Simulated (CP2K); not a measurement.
# MgCl2 (SMILES [Cl][Mg][Cl]): GFN1-xTB

Aim: the energy change on altering one bond length of MgCl2 at GFN1-xTB, from 2 runs. 

The results are computed with CP2K 2026.2.

5 further runs of the same task are left out: 1 that didn't finish, 4 set aside as unsound or not needed.

## Step 1: The structure to begin with

MgCl2 has 3 atoms, charge 0, and is taken as a singlet. SMILES: `[Cl][Mg][Cl]`. The coordinates come from a PBE0-D4/def2-TZVP relaxation.

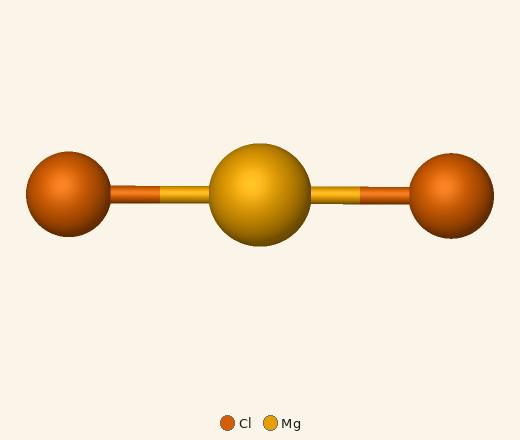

Viewed from a chosen angle; chlorine orange, magnesium amber.

## Step 2: A single-point energy at GFN1-xTB

molecule.xyz

```xyz
3

Cl     0.464200     2.042800     0.469200
Mg    -0.005100    -0.021200    -0.004700
Cl    -0.470100    -2.086400    -0.477600
```

qs.inp

```
&GLOBAL
    PROJECT qs
    RUN_TYPE ENERGY
    PRINT_LEVEL MEDIUM
&END GLOBAL

&FORCE_EVAL
    METHOD QS
    &DFT
        &QS
            METHOD XTB
            EPS_DEFAULT 1.0E-10
            &XTB
                GFN_TYPE TBLITE
                &TBLITE
                    METHOD GFN1
                &END TBLITE
                CHECK_ATOMIC_CHARGES F
            &END XTB
        &END QS
        &POISSON
            PERIODIC NONE
            POISSON_SOLVER ANALYTIC
        &END POISSON
        &SCF
            SCF_GUESS ATOMIC
            EPS_SCF 1.0E-06
            MAX_SCF 150
            ADDED_MOS 8
            &DIAGONALIZATION
                ALGORITHM STANDARD
            &END DIAGONALIZATION
            &MIXING
                METHOD DIRECT_P_MIXING
                ALPHA 0.4
            &END MIXING
            &SMEAR ON
                METHOD FERMI_DIRAC
                ELECTRONIC_TEMPERATURE [K] 300
            &END SMEAR
        &END SCF
        &PRINT
            &MOMENTS
                PERIODIC F
                REFERENCE COM
                MAX_MOMENT 1
            &END MOMENTS
            &MO ON
                ENERGIES T
                OCCUPATION_NUMBERS T
                NDIGITS 6
                &EACH
                    QS_SCF 0
                &END EACH
                ADD_LAST NUMERIC
            &END MO
            &HIRSHFELD OFF
            &END HIRSHFELD
        &END PRINT
    &END DFT
    &SUBSYS
        &CELL
            ABC 10.9 14.1 10.9
            PERIODIC NONE
        &END CELL
        &TOPOLOGY
            COORD_FILE_NAME molecule.xyz
            COORD_FILE_FORMAT XYZ
            &CENTER_COORDINATES
            &END CENTER_COORDINATES
        &END TOPOLOGY
    &END SUBSYS
&END FORCE_EVAL
```

Launch:

```
OMP_NUM_THREADS=1 cp2k.psmp -i qs.inp -o qs.out
```

Standard output:

```text
CP2K| version string:                                       CP2K version 2026.2
[...]
 GLOBAL| Method name                                                        CP2K
[...]
 GLOBAL| Run type                                                         ENERGY
[...]
                             - Atoms:                                          3
[...]
                             - Spherical basis functions:                     22
[...]
 Number of electrons:                                                         16
[...]
  *** SCF run converged in    14 steps ***
[...]
  Fermi energy:                                                -0.37846829755576
[...]
 TB_DIPOLE| Moment [Debye]         -0.00568833       0.00158081      -0.00132397
 TB_DIPOLE| Derivative [a.u.]       0.00000000       0.00000000       0.00000000
[...]
 ENERGY| Total FORCE_EVAL ( QS ) energy [hartree]             -9.288647337517963
[...]
```

Run time: 0.97 s. Hardware: 1 thread of Intel Xeon Platinum 8488C (Sapphire Rapids), shared host; peak memory 0.19 GiB.

## Step 3: The distorted shape, same level

molecule.xyz

```xyz
3

Cl     0.511132     2.249209     0.516592
Mg    -0.005100    -0.021200    -0.004700
Cl    -0.470100    -2.086400    -0.477600
```

molecule.inp

```
&GLOBAL
  PROJECT molecule
  RUN_TYPE ENERGY
  PRINT_LEVEL MEDIUM
&END GLOBAL

&FORCE_EVAL
  METHOD Quickstep
  &DFT
    &QS
      METHOD XTB
      EPS_DEFAULT 1.0E-10
      &XTB
        GFN_TYPE TBLITE
        &TBLITE
          METHOD GFN1
        &END TBLITE
        CHECK_ATOMIC_CHARGES F
      &END XTB
    &END QS
    &POISSON
      PERIODIC NONE
      POISSON_SOLVER ANALYTIC
    &END POISSON
    &SCF
      SCF_GUESS ATOMIC
      EPS_SCF 1.0E-06
      MAX_SCF 150
      ADDED_MOS 8
      &DIAGONALIZATION
        ALGORITHM STANDARD
      &END DIAGONALIZATION
      &MIXING
        METHOD DIRECT_P_MIXING
        ALPHA 0.4
      &END MIXING
      &SMEAR ON
        METHOD FERMI_DIRAC
        ELECTRONIC_TEMPERATURE [K] 300
      &END SMEAR
    &END SCF
    &PRINT
      &MOMENTS
        PERIODIC F
        REFERENCE COM
        MAX_MOMENT 1
      &END MOMENTS
      &MO ON
        ENERGIES T
        OCCUPATION_NUMBERS T
        NDIGITS 6
        &EACH
          QS_SCF 0
        &END EACH
        ADD_LAST NUMERIC
      &END MO
      &HIRSHFELD OFF
      &END HIRSHFELD
    &END PRINT
  &END DFT
  &SUBSYS
    &CELL
      ABC 11 14.3 11
      PERIODIC NONE
    &END CELL
    &TOPOLOGY
      COORD_FILE_NAME molecule.xyz
      COORD_FILE_FORMAT XYZ
      &CENTER_COORDINATES
      &END CENTER_COORDINATES
    &END TOPOLOGY
  &END SUBSYS
&END FORCE_EVAL
```

Launch:

```
OMP_NUM_THREADS=1 cp2k.psmp -i molecule.inp > molecule.out 2>&1
```

Standard output:

```text
CP2K| version string:                                       CP2K version 2026.2
[...]
 GLOBAL| Method name                                                        CP2K
[...]
 GLOBAL| Run type                                                         ENERGY
[...]
                             - Atoms:                                          3
[...]
                             - Spherical basis functions:                     22
[...]
 Number of electrons:                                                         16
[...]
  *** SCF run converged in    17 steps ***
[...]
  Fermi energy:                                                -0.39950717553358
[...]
 TB_DIPOLE| Moment [Debye]         -0.20643553      -0.88472211      -0.20460525
 TB_DIPOLE| Derivative [a.u.]       0.00000000       0.00000000       0.00000000
[...]
 ENERGY| Total FORCE_EVAL ( QS ) energy [hartree]             -9.279896446385511
[...]
```

Wall time 1.1 s (1 thread of Intel Xeon Platinum 8488C (Sapphire Rapids), shared host); peak memory 0.19 GiB.

## Step 4: Results

At GFN1-xTB:

```
                                                           quantity        value
                                          first shape: total energy  -9.28865 Eh
             first shape: dipole moment (from atomic charges alone)       0.01 D
                                           first shape: HOMO energy    -13.16 eV
                                           first shape: LUMO energy     -9.40 eV
                                         first shape: HOMO–LUMO gap      3.75 eV
                                      distorted shape: total energy  -9.27990 Eh
         distorted shape: dipole moment (from atomic charges alone)       0.93 D
                                       distorted shape: HOMO energy    -12.99 eV
                                       distorted shape: LUMO energy     -9.98 eV
                                     distorted shape: HOMO–LUMO gap      3.02 eV
energy change with the Cl1–Mg2 bond stretched from 2.169 to 2.386 Å     0.238 eV
```

What this shows: With the Cl1–Mg2 bond stretched from 2.169 to 2.386 Å the energy rises by 0.24 eV (5.5 kcal/mol). The first shape isn't relaxed at this level, so the change isn't measured from a minimum. The dipole (distorted shape) comes from point charges on the atoms alone, without atomic dipoles, so it is partial.
